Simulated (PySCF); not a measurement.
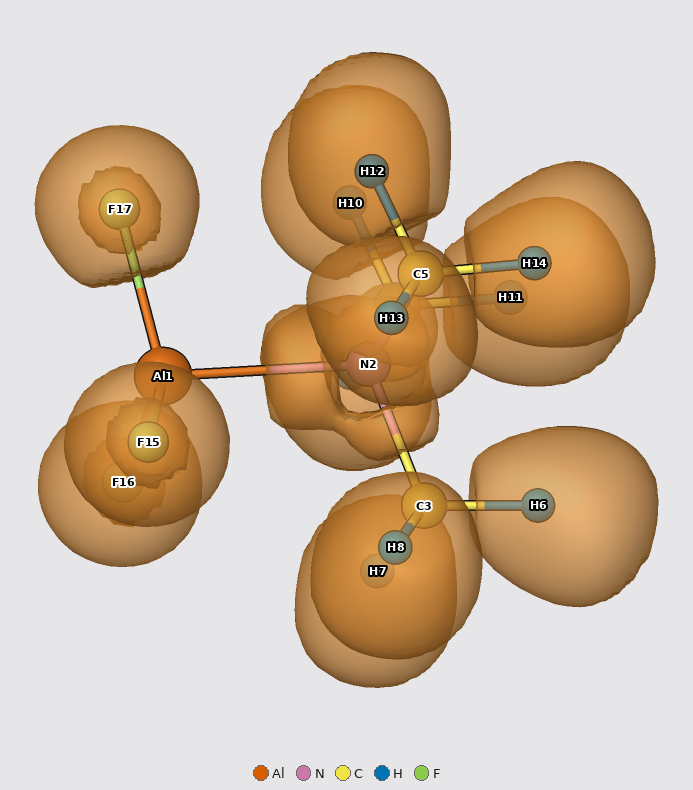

*C3H9AlF3N (Al(NMe3)F3). Isosurface of the ELF at 0.75 (orange), seen at a tilt. Core shells and regions of very low density are left out.*

Geometry: PBE0-D3(BJ)/def2-SVP.

These are results of B3LYP/def2-SVPD, SCF density, gas phase (PySCF), not measurements.

Input

```
{"job": {"kind": "uv", "xc": "B3LYP", "basis": "def2-SVPD", "ip": false, "nstates": 15}, "charge": 0, "multiplicity": 1}
Al     0.160953     0.233143    -1.807065
N     -0.014044    -0.020125     0.159680
C      0.632957     1.125659     0.816311
C     -1.450547    -0.070962     0.472652
C      0.652431    -1.283905     0.510413
H      0.559814     1.041949     1.913563
H      0.145937     2.049870     0.477840
H      1.688908     1.157470     0.515500
H     -1.920377     0.862763     0.135650
H     -1.904193    -0.907286    -0.075472
H     -1.611977    -0.200938     1.555892
H      0.174371    -2.101700    -0.045198
H      1.706289    -1.225692     0.207786
H      0.582363    -1.476257     1.594045
F      1.823523     0.254632    -1.987979
F     -0.628809     1.693167    -2.016620
F     -0.626140    -1.132357    -2.366729
```

Command:

```sh
OMP_NUM_THREADS=1 python probes_run.py task.json out
```

### Where are the electrons localised?

At this value the surface marks out nine regions around hydrogen nuclei, one region on N in which the atom's valence shell and bonds are merged and three regions wrapped around F (the valence shell of each). Profiles from the grid: C–N (1.47 Å): the ELF peaks at about 0.95 between the atoms (a covalent bond). Al–F (1.67 Å): the ELF peaks at about 0.85 in the valence shell of F, 0.6 Å from its nucleus, and is about 0.30 at the midpoint.

The TDDFT B3LYP/def2-SVPD run behind this (17 atoms in its input) needed 2.1 min of wall time on one thread of Intel Xeon at 2.7 GHz, with a peak memory of 1 GiB. The host was shared with other jobs.
